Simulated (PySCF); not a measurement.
**Run report: C$_{5}$H$_{6}$BNO, excited-state calculation**

- system: C$_{5}$H$_{6}$BNO
- method: TDDFT CAM-B3LYP/def2-SVPD, vertical, gas phase, core orbitals frozen in the response (PySCF 2.14.0)

The geometry comes from this level: GFN2-xTB. It belongs to a series of runs on one base structure; here: H on B replaced by propynyl.

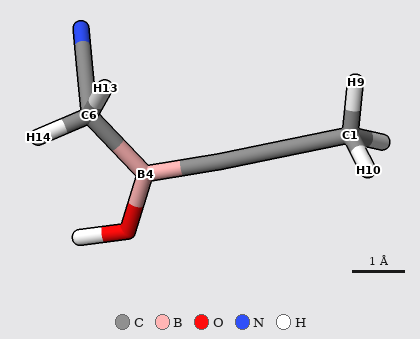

*The input geometry (stick view, seen at a tilt; atoms are numbered from 1 in the order of the input).*

Bond lengths as drawn: B–C 1.51 to 1.62 Å, B–O 1.33 Å, C–C 1.21 to 1.44 Å, C–H 1.09 Å, C–N 1.14 Å and H–O 0.96 Å.

Results in brief

| quantity | value |
| --- | --- |
| outcome | converged |
| total energy | −348.550245 hartree |
| HOMO | −9.23 eV |
| LUMO | −0.12 eV |
| dipole moment | 4.02 D |
| mean polarisability | 79.51 a.u. |
| lowest singlet excitation | 4.96 eV |
| hardware | 1 CPU thread, shared host |
| wall time | 1.9 min |
| peak memory | 0.96 GiB |

Input
```
{"job": {"kind": "uv", "xc": "CAM-B3LYP", "basis": "def2-SVPD", "nstates": 8, "ntriplets": 3}, "charge": 0, "multiplicity": 1}
C     -1.828836     2.547575     0.513225
C     -1.189169     1.260172     0.388457
C     -0.659459     0.181331     0.282685
B     -0.000997    -1.179160     0.210366
O     -0.279128    -1.991149    -0.809823
C      1.010235    -1.606735     1.407902
C      0.252030    -2.240117     2.447495
N     -0.373217    -2.757040     3.255217
H     -1.624321     2.976313     1.494055
H     -1.454548     3.222150    -0.256543
H     -2.905871     2.437159     0.389313
H      0.118304    -2.861881    -0.822363
H      1.511848    -0.737387     1.836580
H      1.772205    -2.313761     1.066774
```

The first line tells a small driver script what to run in PySCF; the rest is the geometry in Å.

Command:
```bash
OMP_NUM_THREADS=1 python <driver script> task.json out
```

Log
```
coarse grid: 12384 points
cycle   1  E = -348.3358497982  dE =  1.247e+00  |g| = 7.871e-01  |ddm| = 1.252e+01
cycle   2  E = -348.1969558964  dE =  1.389e-01  |g| = 1.184e+00  |ddm| = 2.452e+00
cycle   3  E = -348.4743895957  dE = -2.774e-01  |g| = 1.277e-01  |ddm| = 1.831e+00
cycle   4  E = -348.4772421479  dE = -2.853e-03  |g| = 7.117e-02  |ddm| = 4.620e-01
cycle   5  E = -348.4782030764  dE = -9.609e-04  |g| = 2.211e-02  |ddm| = 1.187e-01
cycle   6  E = -348.4783132913  dE = -1.102e-04  |g| = 4.615e-03  |ddm| = 5.004e-02
cycle   7  E = -348.4783171299  dE = -3.839e-06  |g| = 2.840e-03  |ddm| = 1.164e-02
final grid: 121680 points
cycle   8  E = -348.5502375634  dE = -3.529e-05  |g| = 5.614e-03  |ddm| = 2.168e-01
cycle   9  E = -348.5502280040  dE =  9.559e-06  |g| = 8.459e-03  |ddm| = 2.275e-02
cycle  10  E = -348.5502451777  dE = -1.717e-05  |g| = 8.156e-04  |ddm| = 1.314e-02
cycle  11  E = -348.5502453296  dE = -1.519e-07  |g| = 1.848e-04  |ddm| = 2.380e-03
cycle  12  E = -348.5502453344  dE = -4.801e-09  |g| = 1.364e-04  |ddm| = 4.856e-04
cycle  13  E = -348.5502453382  dE = -3.818e-09  |g| = 2.318e-05  |ddm| = 1.815e-04
cycle  14  E = -348.5502453384  dE = -1.269e-10  |g| = 1.238e-05  |ddm| = 4.180e-05
```

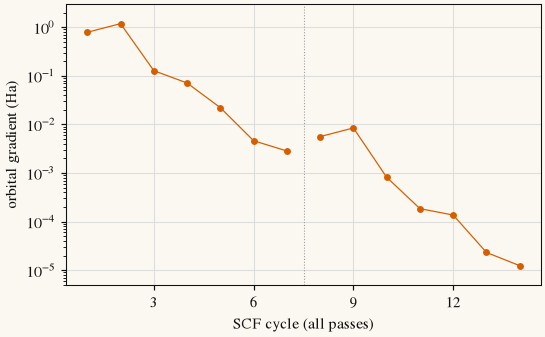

*Convergence of the self-consistent field: orbital gradient against the SCF cycle. The dotted line marks the change from a coarse to the final integration grid.*

The first 7 cycles use a coarse grid, the final grid takes over at cycle 8, and the field converges after 14 cycles in all.

```
converged SCF energy = -348.5502453384

Static polarisability (au): isotropic 79.509, principal 60.834 72.870 104.823

Singlet excitations
state   eV       nm        f      main configurations
  1   4.9595    250.0   0.00034   H->L 0.94
  2   5.8621    211.5   0.10713   H-1->L 0.75, H->L+3 0.09
  3   6.6943    185.2   0.01405   H-2->L 0.78, H-5->L 0.08
  4   6.8626    180.7   0.00033   H-1->L+3 0.36, H-1->L+1 0.17, H-1->L+7 0.14
  5   7.1153    174.3   0.02320   H->L+1 0.68, H->L+2 0.24
  6   7.4077    167.4   0.01299   H-1->L+1 0.51, H-1->L+2 0.29
  7   7.4422    166.6   0.00222   H-3->L 0.59
  8   7.6951    161.1   0.01736   H->L+2 0.48, H-2->L+1 0.27, H->L+1 0.14

Triplet excitations (Tamm-Dancoff, eV): 4.4939 4.6458 5.6432
```

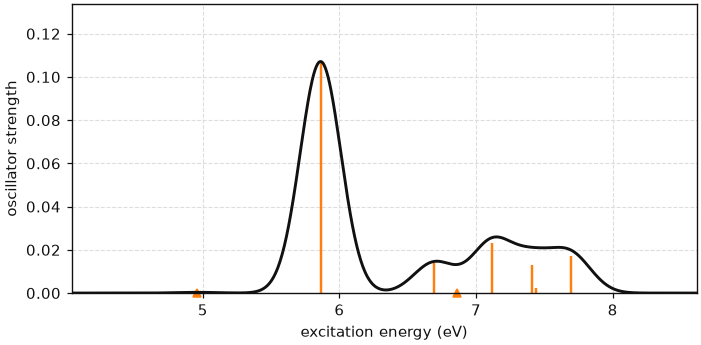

*Computed excitations as sticks (degenerate states added up, dark ones marked on the axis), with a Gaussian envelope of 0.35 eV full width at half maximum, scaled to the tallest.*

Of the 8 states the lowest lies at 4.96 eV (f = 0.000); the strongest line is at 5.86 eV, or 212 nm (f = 0.107).

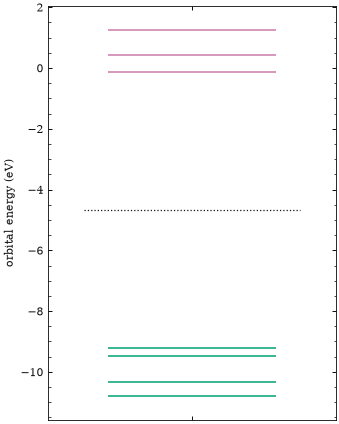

*Orbital energies near the frontier; the dotted line parts filled from empty levels, and levels within 0.02 eV of each other stand side by side.*

Highest filled −9.23 eV, lowest empty −0.12 eV, 9.11 eV apart.

Hardware: one thread of Intel Xeon at 2.5 GHz. The machine was shared with other jobs.
